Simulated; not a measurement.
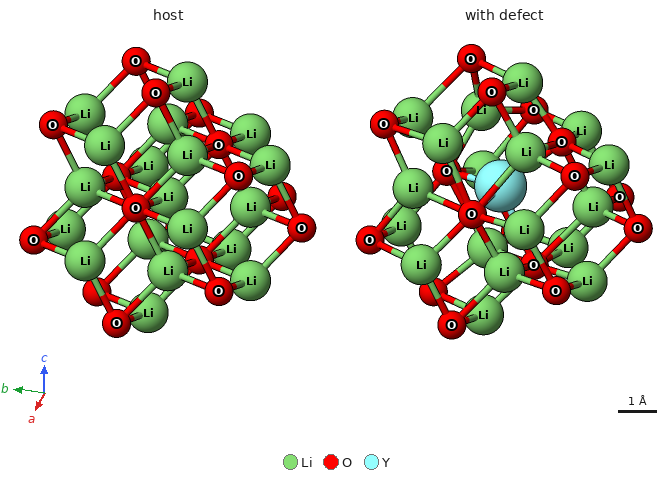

Left: perfect Li2O. Right: the same region with one point defect, after relaxing the atoms in a supercell of 96 sites. A ball-and-stick model of the atoms within 3.8 Å of one point, seen from a free direction.

Theory: DFT, PBEsol, PAW, plane waves. Set-up: plane-wave cutoff 420 eV; k-point mesh 1 × 1 × 1; mesh shifted by (0.25, 0.25, 0.25); no spin polarisation. Fermi-Dirac smearing of 0.01 eV. The axes drawn are those of the host's conventional cell.

Q: Which defect is it?

A: A lithium atom is replaced by yttrium.

The charge state of the cell is 0.

Q: What does the relaxation do around it?

A: In the host the Li atom has 4 O at 1.98 Å, 6 Li at 2.29 Å; the Y atom ends with 4 O at 2.05 to 2.35 Å. Of the host's atoms, a lithium atom moves furthest from its site, by 0.96 Å. The Y atom itself moves 0.39 Å from where it was put.

Timing: the PBEsol relaxation behind this (96 atoms in its input) needed 13 s (wall time) on one NVIDIA GB200 GPU, with 8 threads of Arm Neoverse V2. The machine was shared, so the time is rough. The program was a development build.
